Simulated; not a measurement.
# RuAl/GaN/RuAl: point defects in the barrier, part 5 of 7

Wanted: T(E) and conductance of RuAl/GaN/RuAl with and without defects. Both electrodes are RuAl B2(001) sqrt2 x sqrt2; the barrier is GaN rock salt(001) sqrt2 x sqrt2 (non-polar). In the first transport cell, after relaxation, the nearest pair of electrode and barrier is Ru–N at 2.16 Å, along the normal, at the lower face and Ru–N at 2.16 Å, along the normal, at the upper one. The defect repeats every 4.2 Å in its plane, so the defects form a dense ordered sheet. All share a net of side 4.243 Å, which strains the lower electrode by +0.0 % and the barrier by -0.6 %, against typed lattice constants near PBE's. The first steps treat the bulk electrodes alone.

PBE DFT, plane waves, PAW files (the session's first sound run).

So far, transmission at the Fermi level (a spin, zone mean): step 4 (T(E) of the junction, 76 atoms, inserted clean, spin none) 0.0752; step 5 (conductance on a fine mesh, 76 atoms, inserted clean, spin none) 0.0449. Also channels of the lower lead: step 4 2.92; step 5 2.89.

The structure was built from a prototype and need not be the compound's stable phase.

## (7) The open system: T(E), inserted Mn on Ga in the middle, gap between the electrodes 10.67 Å

This step: PBE DFT, plane waves, PAW files; ballistic transmission by layer matching between semi-infinite leads.

System of this step: RuAl/GaN/RuAl with Mn on Ga in the middle. The cell holds 76 atoms: 32 Ru, 28 Al, 8 N, 7 Ga and 1 Mn. Cell: a = 4.243 Å, b = 4.243 Å, c = 66.733 Å, α = 90.0°, β = 90.0°, γ = 90.0°. Regions: left electrode, 30 atoms (16 Ru and 14 Al); barrier, 16 atoms (8 N, 7 Ga and 1 Mn); right electrode, 30 atoms (16 Ru and 14 Al). Vacuum lies along c.

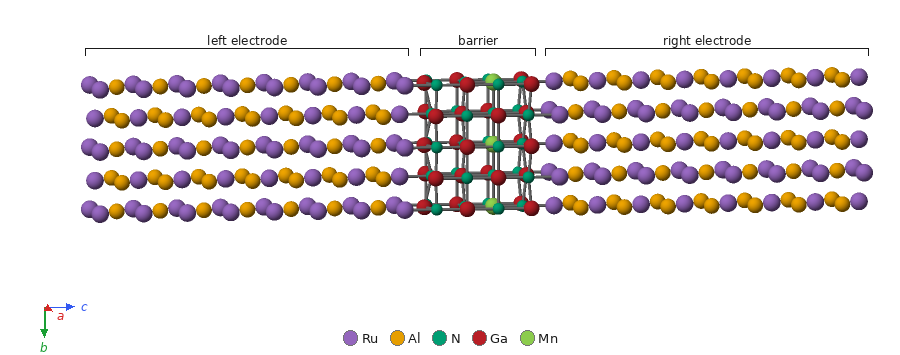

The cell of this step (ruthenium purple, aluminium orange, nitrogen teal, gallium red, manganese green). 1×2×1 cells are drawn. Some periodic images of atoms are drawn too.

A wide window again for the changed junction, to set beside the clean one.

input.yaml reads:

```yaml
crystal:
  lattice:
    - [4.243, 0.0, 0.0]
    - [0.0, 4.243, 0.0]
    - [0.0, 0.0, 66.7334748034]
  atoms:
    - { symbol: Ru, position: [0.0, 0.0, 0.1048948825] }
    - { symbol: Ru, position: [0.5, 0.5, 0.1048948825] }
    - { symbol: Al, position: [0.5, 0.0, 0.1274353961] }
    - { symbol: Al, position: [0.0, 0.5, 0.1274353961] }
    - { symbol: Ru, position: [0.0, 0.0, 0.1499759096] }
    - { symbol: Ru, position: [0.5, 0.5, 0.1499759096] }
    - { symbol: Al, position: [0.5, 0.0, 0.1725164231] }
    - { symbol: Al, position: [0.0, 0.5, 0.1725164231] }
    - { symbol: Ru, position: [0.0, 0.0, 0.1950569367] }
    - { symbol: Ru, position: [0.5, 0.5, 0.1950569367] }
    - { symbol: Al, position: [0.5, 0.0, 0.2175974502] }
    - { symbol: Al, position: [0.0, 0.5, 0.2175974502] }
    - { symbol: Ru, position: [0.0, 0.0, 0.2401379637] }
    - { symbol: Ru, position: [0.5, 0.5, 0.2401379637] }
    - { symbol: Al, position: [0.5, 0.0, 0.2626784773] }
    - { symbol: Al, position: [0.0, 0.5, 0.2626784773] }
    - { symbol: Ru, position: [0.0, 0.0, 0.2852189908] }
    - { symbol: Ru, position: [0.5, 0.5, 0.2852189908] }
    - { symbol: Al, position: [0.5, 0.0, 0.3077595043] }
    - { symbol: Al, position: [0.0, 0.5, 0.3077595043] }
    - { symbol: Ru, position: [0.0, 0.0, 0.3303000179] }
    - { symbol: Ru, position: [0.5, 0.5, 0.3303000179] }
    - { symbol: Al, position: [0.5, 0.0, 0.3528405314] }
    - { symbol: Al, position: [0.0, 0.5, 0.3528405314] }
    - { symbol: Ru, position: [0.0, 0.0, 0.3753810449] }
    - { symbol: Ru, position: [0.5, 0.5, 0.3753810449] }
    - { symbol: Al, position: [0.5, 0.0, 0.3979215585] }
    - { symbol: Al, position: [0.0, 0.5, 0.3979215585] }
    - { symbol: Ru, position: [0.0, 0.0, 0.4200566219] }
    - { symbol: Ru, position: [0.5, 0.5, 0.4200566219] }
    - { symbol: "N", position: [0.0, 0.0, 0.4530183684] }
    - { symbol: "N", position: [0.5, 0.5, 0.4530183684] }
    - { symbol: Ga, position: [0.5, 0.0, 0.4454596242] }
    - { symbol: Ga, position: [0.0, 0.5, 0.4520884155] }
    - { symbol: "N", position: [0.5, 0.0, 0.487507966] }
    - { symbol: "N", position: [0.0, 0.5, 0.4844406763] }
    - { symbol: Ga, position: [0.0, 0.0, 0.4846264177] }
    - { symbol: Ga, position: [0.5, 0.5, 0.4846264177] }
    - { symbol: "N", position: [0.0, 0.0, 0.5169104784] }
    - { symbol: "N", position: [0.5, 0.5, 0.5169104784] }
    - { symbol: Mn, position: [0.5, 0.0, 0.5170246938], spin: 3.5 }
    - { symbol: Ga, position: [0.0, 0.5, 0.5167995249] }
    - { symbol: "N", position: [0.5, 0.0, 0.5471762533] }
    - { symbol: "N", position: [0.0, 0.5, 0.5479046745] }
    - { symbol: Ga, position: [0.0, 0.0, 0.5510735863] }
    - { symbol: Ga, position: [0.5, 0.5, 0.5510735863] }
    - { symbol: Ru, position: [0.5, 0.0, 0.5796250191] }
    - { symbol: Ru, position: [0.0, 0.5, 0.5801654452] }
    - { symbol: Al, position: [0.0, 0.0, 0.6020784415] }
    - { symbol: Al, position: [0.5, 0.5, 0.6020784415] }
    - { symbol: Ru, position: [0.5, 0.0, 0.6246189551] }
    - { symbol: Ru, position: [0.0, 0.5, 0.6246189551] }
    - { symbol: Al, position: [0.0, 0.0, 0.6471594686] }
    - { symbol: Al, position: [0.5, 0.5, 0.6471594686] }
    - { symbol: Ru, position: [0.5, 0.0, 0.6696999821] }
    - { symbol: Ru, position: [0.0, 0.5, 0.6696999821] }
    - { symbol: Al, position: [0.0, 0.0, 0.6922404957] }
    - { symbol: Al, position: [0.5, 0.5, 0.6922404957] }
    - { symbol: Ru, position: [0.5, 0.0, 0.7147810092] }
    - { symbol: Ru, position: [0.0, 0.5, 0.7147810092] }
    - { symbol: Al, position: [0.0, 0.0, 0.7373215227] }
    - { symbol: Al, position: [0.5, 0.5, 0.7373215227] }
    - { symbol: Ru, position: [0.5, 0.0, 0.7598620363] }
    - { symbol: Ru, position: [0.0, 0.5, 0.7598620363] }
    - { symbol: Al, position: [0.0, 0.0, 0.7824025498] }
    - { symbol: Al, position: [0.5, 0.5, 0.7824025498] }
    - { symbol: Ru, position: [0.5, 0.0, 0.8049430633] }
    - { symbol: Ru, position: [0.0, 0.5, 0.8049430633] }
    - { symbol: Al, position: [0.0, 0.0, 0.8274835769] }
    - { symbol: Al, position: [0.5, 0.5, 0.8274835769] }
    - { symbol: Ru, position: [0.5, 0.0, 0.8500240904] }
    - { symbol: Ru, position: [0.0, 0.5, 0.8500240904] }
    - { symbol: Al, position: [0.0, 0.0, 0.8725646039] }
    - { symbol: Al, position: [0.5, 0.5, 0.8725646039] }
    - { symbol: Ru, position: [0.5, 0.0, 0.8951051175] }
    - { symbol: Ru, position: [0.0, 0.5, 0.8951051175] }
magnetization:
  spin_polarized: true
kpoints:
  mp_grid: { grid: [6, 6, 1] }
scf:
  occupations: { method: fermi_dirac, width: 0.1 }
  max_iter: 150
hamiltonian:
  xc: pbe
output:
  transmission:
    kmesh: [8, 8]
    e_range: [-2.1, 2.1]
    de: 0.07
    leads: [[12, 16], [60, 64]]
  dos: { projected: true, e_range: [-6, 5], de: 0.05 }
  write_potential: true
  write_density: true
  volumetric_format: npy
  elf: true
```

Command:

```
$ dft run input.yaml --threads 8 --pin off --max-ram 40960MiB --backend cuda --events-out ev --progress --plain --runs-dir out
```

Numbers of over 12 decimals in the logs are rounded to 6 here.

Log:

```text
[...]
Crystal: 76 atoms, lattice volume = 1201.406 Å³
Basis set: ecut = 420 eV, 23335 PW (Γ)
Bands: 449, of which v1, the nominal top of the filled ones, is band 371 counted from 1 (370 counted from 0)
Symmetry: 8 space group operations
[...]
k-points: 10 of 36
[...]
Starting moments: Σ|m| = 3.5 μB on 1 of 76 sites
[...]
SCF iter   1: F=—  HF=-236690.847849 eV  |F-HF|=—  |Δ(HF+E_count)|=         —  Δρ=6.13e-2 (↑6.10e-2 ↓6.13e-2)  dr2=2.52e3  dr2_m=2.02e-1  M=3.555 μB ∫|m|=3.850 μB  β_m=0.30  ethr=3.10e-3  ⟨swp⟩=8.2  Hψ=38038  notcnv=0  defer=269
[...]
SCF iter   6: F=—  HF=-236644.341164 eV  |F-HF|=—  |Δ(HF+E_count)|=   5.30e-2  Δρ=5.46e-4 (↑5.46e-4 ↓4.80e-4)  dr2=1.34e-1  dr2_m=9.41e-5  M=3.058 μB ∫|m|=3.852 μB  β_m=0.62  ethr=1.29e-4  ⟨swp⟩=2.0  Hψ=14147  notcnv=0  defer=597
[...]
SCF 1 converged in 15 iterations: F = -236644.340595 eV  dr2 = 2.50e-8
[...]
SCF converged after 15 iterations
[...]
--- Transmission ---
  basis      : 161 plane waves across, 63 finite elements along
  points     : 15, standing for a mesh of 8 x 8
  on the GPU : 15 up, 15 down of these points
[...]
channels       : 2.921875e0 up, 2.921875e0 down
[...]
crystal 1  : Ru2Al2, at the sites [60, 64], period 3.0084 Å, over 21.06 Å; its Hamiltonian steps by up to 16.9 meV
[...]
channels       : 2.921875e0 up, 2.921875e0 down
[...]
junction   : crystal 0 to crystal 1, 17.48 to 49.26 Å
    transmission   : 1.066596e-1 up, 1.118316e-1 down
[...]
```

It took 56 s on 1 × NVIDIA GB200 with 8 threads of Arm Neoverse V2, shared host; peak memory 6.6 GiB; 5.8 min of CPU time.

Reading the cycles: dr2 is the Hartree energy of the density residual (eV), the measure of convergence; HF is the Harris–Foulkes estimate of the energy, which meets the free energy F at convergence.

Numbers from this step:

- free energy: -236644.3406 eV
- Fermi energy: 12.04 eV
- total moment: 2.992 μB
- absolute magnetization: 3.915 μB
- transmission at the Fermi level, spin up: 0.1067
- transmission at the Fermi level, spin down: 0.1118
- potential step in the lower lead: 17.4 meV
- potential step in the upper lead: 16.9 meV

Each spin. Transmission, zone mean against energy, zero at the Fermi level:

```csv
energy (eV),"transmission, up","transmission, down"
-2.030,0.277,0.227
-1.820,0.522,0.448
-1.750,0.378,0.467
-1.610,0.446,0.358
-1.400,0.225,0.235
-1.260,0.366,0.278
-1.190,0.246,0.261
-0.980,0.452,0.434
-0.770,0.552,0.470
-0.630,0.411,0.338
-0.420,0.134,0.107
-0.210,0.119,0.0842
0.000,0.107,0.112
0.210,0.118,0.0532
0.420,0.00574,0.0517
0.630,0.00515,0.106
0.770,0.0180,0.139
0.980,0.0374,0.236
1.190,0.0175,0.162
1.400,0.0696,0.0173
1.610,0.00108,0.0172
1.820,0.00638,0.0464
2.030,0.0173,0.0547
```

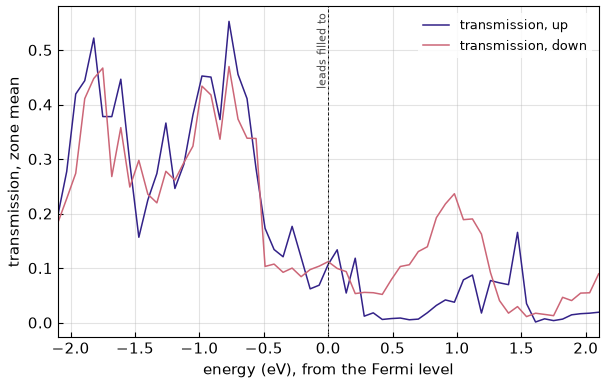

Transmission, zone mean against energy.

Each spin. The open channels, zone mean by energy, zero at the Fermi level:

```csv
energy (eV),"lower lead, up","upper lead, up","lower lead, down","upper lead, down"
-2.030,1.33,1.33,1.33,1.33
-1.470,1.92,1.92,1.92,1.92
-0.980,3.92,3.92,3.92,3.92
-0.490,3.80,3.80,3.80,3.80
0.000,2.92,2.92,2.92,2.92
0.490,1.48,1.48,1.48,1.48
0.980,1.11,1.11,1.11,1.11
1.470,0.734,0.734,0.734,0.734
2.030,1.19,1.19,1.19,1.19
```

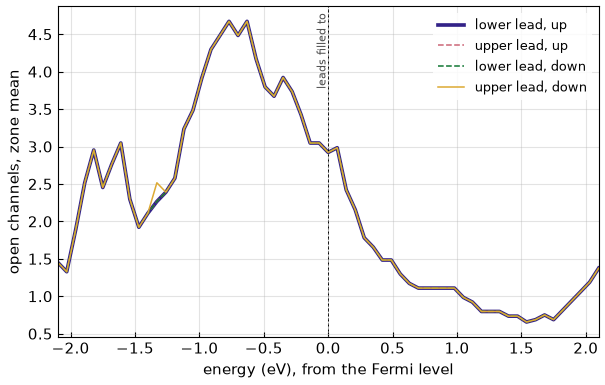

Open channels, zone mean against energy.

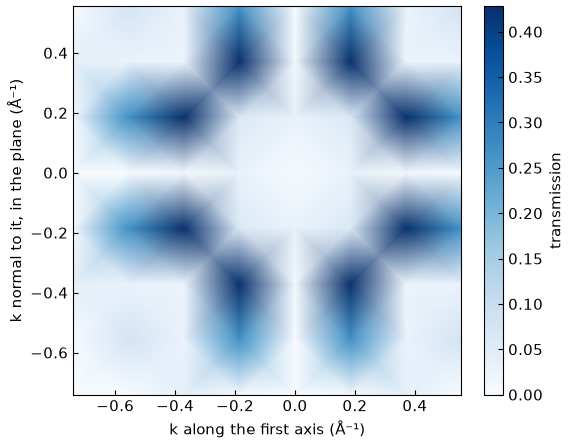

Transmission over k1 and k2. At 0.0000 eV from the Fermi level, spin up.

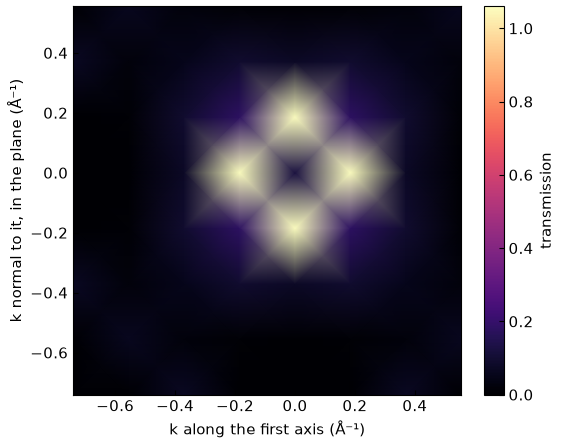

Transmission over k1 and k2. At 0.0000 eV from the Fermi level, spin dn.

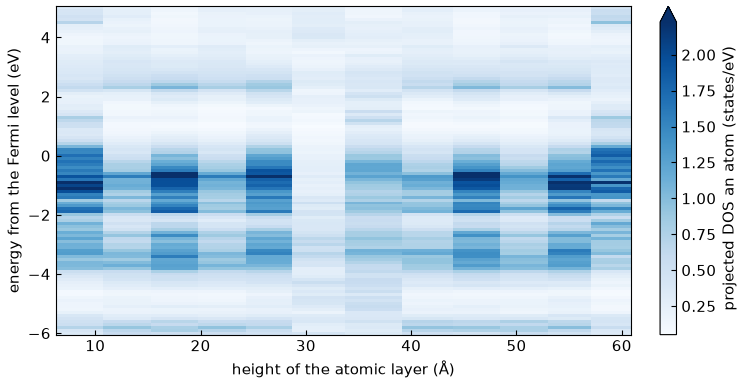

Projected DOS an atom over height of the atomic layer and energy from the Fermi level. Layers: Ru2 Al2 Ru2 Al2 Ru2 Al2 Ru2 Al2 Ru2 Al2 Ru2 Al2 Ru2 Al2 Ru2 Ga2 N2 Ga2N2 MnGaN2 Ga2N2 Ru2 Al2 Ru2 Al2 Ru2 Al2 Ru2 Al2 Ru2 Al2 Ru2 Al2 Ru2 Al2 Ru2; projections on atoms miss part of the total, and the computed bands can run out at the top of the range; a column is the mean of 3 neighbouring layers, the last of those left over.

At the Fermi level the transmission is 0.11 (up) and 0.11 (down), as a zone mean for one spin on this coarse mesh. At the Fermi level the layers of this cell's barrier hold from 0.08 to 0.38 states an eV and atom: none is empty there, through tails of the electrodes' states or through bands of its own. In the worse lead the potential repeats within 17 meV, which the program lets pass.

## (8) Conductance, inserted Mn on Ga in the middle, gap between the electrodes 10.67 Å

The conductance of the changed junction, on the mesh and energies of the first conductance run.

input.yaml: that of step 7 with these lines changed.

```diff
@@ -93,10 +93,5 @@
   transmission:
-    kmesh: [8, 8]
-    e_range: [-2.1, 2.1]
-    de: 0.07
+    kmesh: [14, 14]
+    e_range: [-0.26, 0.27]
+    de: 0.0375
     leads: [[12, 16], [60, 64]]
-  dos: { projected: true, e_range: [-6, 5], de: 0.05 }
-  write_potential: true
-  write_density: true
-  volumetric_format: npy
-  elf: true
```

Log:

```text
[...]
Crystal: 76 atoms, lattice volume = 1201.406 Å³
Basis set: ecut = 420 eV, 23335 PW (Γ)
Bands: 449, of which v1, the nominal top of the filled ones, is band 371 counted from 1 (370 counted from 0)
Symmetry: 8 space group operations
[...]
k-points: 10 of 36
[...]
Starting moments: Σ|m| = 3.5 μB on 1 of 76 sites
[...]
SCF iter   1: F=—  HF=-236690.847849 eV  |F-HF|=—  |Δ(HF+E_count)|=         —  Δρ=6.13e-2 (↑6.10e-2 ↓6.13e-2)  dr2=2.52e3  dr2_m=2.02e-1  M=3.555 μB ∫|m|=3.850 μB  β_m=0.30  ethr=3.10e-3  ⟨swp⟩=8.2  Hψ=38038  notcnv=0  defer=269
[...]
SCF iter   6: F=—  HF=-236644.341164 eV  |F-HF|=—  |Δ(HF+E_count)|=   5.30e-2  Δρ=5.46e-4 (↑5.46e-4 ↓4.80e-4)  dr2=1.34e-1  dr2_m=9.41e-5  M=3.058 μB ∫|m|=3.852 μB  β_m=0.62  ethr=1.29e-4  ⟨swp⟩=2.0  Hψ=14147  notcnv=0  defer=597
[...]
SCF 1 converged in 15 iterations: F = -236644.340595 eV  dr2 = 2.50e-8
[...]
SCF converged after 15 iterations
[...]
--- Transmission ---
  basis      : 161 plane waves across, 62 finite elements along
  points     : 36, standing for a mesh of 14 x 14
  on the GPU : 36 up, 36 down of these points
[...]
filled         : 13.6 meV over the level at which it is neutral
    channels       : 2.892857e0 up, 2.892857e0 down
[...]
filled         : 13.7 meV over the level at which it is neutral
    channels       : 2.892857e0 up, 2.892857e0 down
[...]
junction   : crystal 0 to crystal 1, 17.48 to 49.26 Å
    transmission   : 5.147511e-2 up, 9.907036e-2 down
[...]
resistance     : 2.7553e-2 Ω µm² beyond half of each lead's own
```

Elapsed: 93 s, on 1 × NVIDIA GB200 with 8 threads; peak memory 2.4 GiB.

Numbers from this step:

```yaml
transmission_at_the_fermi_level_spin_up: 0.05148
transmission_at_the_fermi_level_spin_down: 0.09907
junction_conductance: 3.52e13 S/m²
error_estimates_by_source_in_the_log_s_order: 3, 7.6, 27.7, 58, 4.1 %
resistance_area_product_beyond_the_leads: 0.02755 Ω um²
```

Each spin. Transmission, zone mean against energy, zero at the Fermi level:

```csv
energy (eV),"transmission, up","transmission, down"
-0.260,0.152,0.142
-0.223,0.103,0.0797
-0.185,0.0675,0.0738
-0.147,0.0725,0.0764
-0.110,0.0848,0.0739
-0.072,0.0454,0.0781
-0.035,0.0442,0.103
0.003,0.0515,0.0991
0.040,0.0732,0.105
0.077,0.0945,0.118
0.115,0.102,0.120
0.152,0.0706,0.108
0.190,0.0529,0.0873
0.228,0.0307,0.0587
0.265,0.0467,0.0384
```

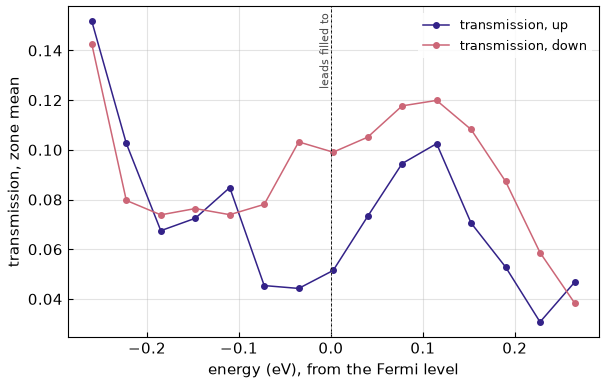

Transmission, zone mean against energy.

Each spin. Open channels, zone mean against energy, zero at the Fermi level:

```csv
energy (eV),"lower lead, up","upper lead, up","lower lead, down","upper lead, down"
-0.260,3.55,3.55,3.55,3.55
-0.223,3.46,3.46,3.46,3.46
-0.185,3.42,3.42,3.42,3.42
-0.147,3.38,3.38,3.38,3.38
-0.110,3.22,3.22,3.22,3.22
-0.072,3.12,3.12,3.12,3.12
-0.035,3.06,3.06,3.06,3.06
0.003,2.89,2.89,2.89,2.89
0.040,2.73,2.73,2.73,2.73
0.077,2.63,2.63,2.63,2.63
0.115,2.50,2.50,2.50,2.50
0.152,2.36,2.36,2.36,2.36
0.190,2.15,2.15,2.15,2.15
0.228,2.01,2.01,2.01,2.01
0.265,1.87,1.87,1.87,1.87
```

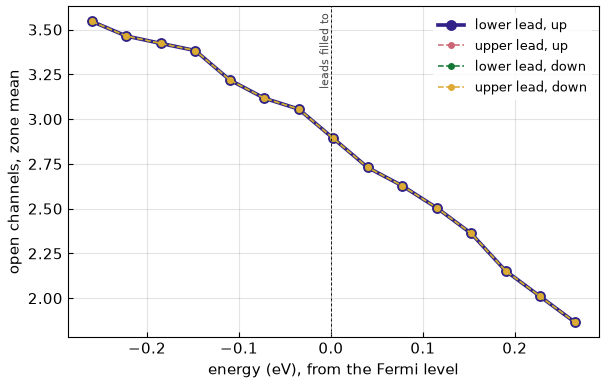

Open channels, zone mean against energy.

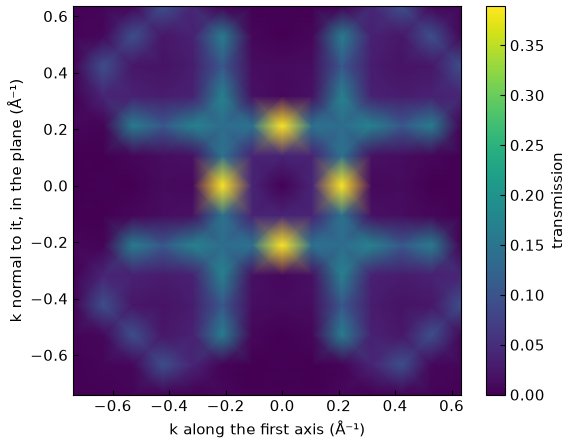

Transmission over k1 and k2. At 0.0025 eV from the Fermi level, spin up.

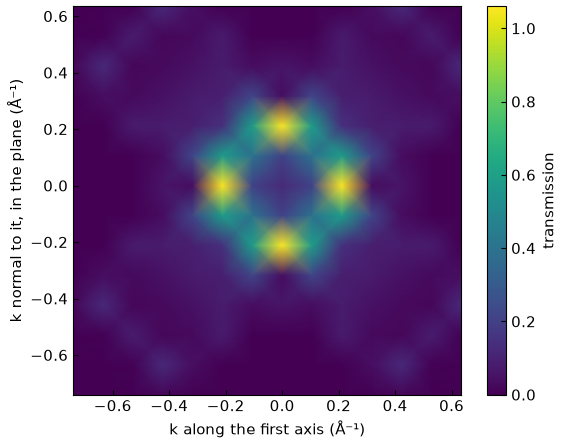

Transmission over k1 and k2. At 0.0025 eV from the Fermi level, spin dn.

G = 3.5e13 S/m² (1/G = 0.0284 Ω µm²), 1.5 times the clean junction, a change inside the error estimates. The largest error estimate is 58 %, from the leads' potential steps. In the worse lead the potential repeats within 17 meV, which the program lets pass, though it still puts 58 % of error on the junction's conductance through them.

(Continued in part 6 of 7.)

[Logs are printed without paths, hosts, clocks, repeated set-up lines and the standing remarks that a program may print on its own settings, such as how far it seeks lower states.]

[Hosts, paths, dates, database ids (printed as entryN), source tags and the programs' standing remarks are cut or masked in the printed files.]
